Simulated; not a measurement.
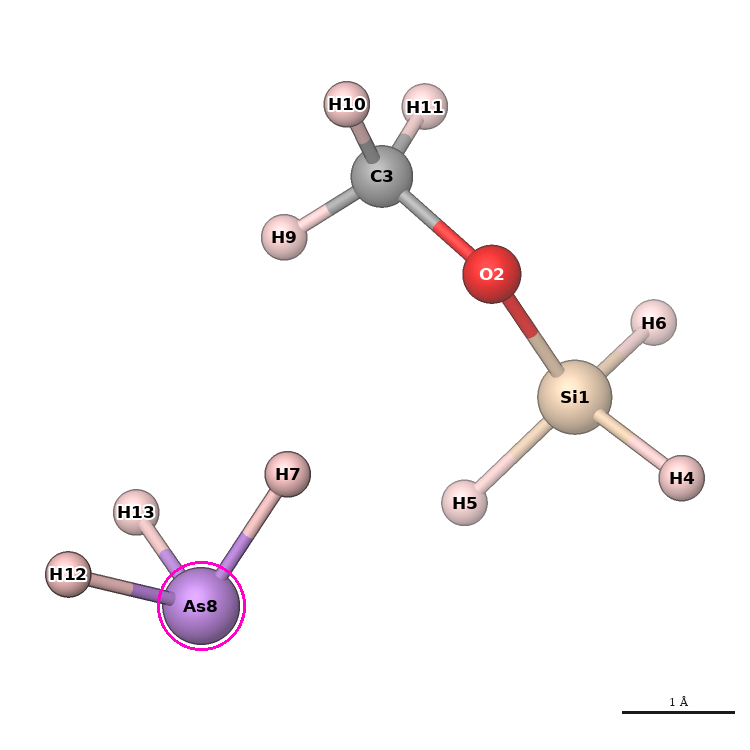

Orthographic view. Atoms fade into the background with distance from the viewer. Computed geometry: PBE0-D4/def2-TZVP optimisation. No frequency run is at hand to confirm it as a minimum.

Which atoms are bonded to the circled atom?

The circled atom is As8; it is bonded to H7, H12, H13.

Which atom is farthest from the viewer?

H6, 1.8 Å behind the mean position.

Of As8 and H13, which is nearer the viewer?

As8; the bond to H13 points away from the viewer, so it looks shorter than its 1.52 Å.

Which two atoms are farthest apart in space?

H6 and H12, 6.77 Å.

The PBE0-D4/def2-TZVP run behind this (13 atoms in its input) took 82 s on 8 threads of Arm Neoverse V2. The host was shared, and the program was a development build.
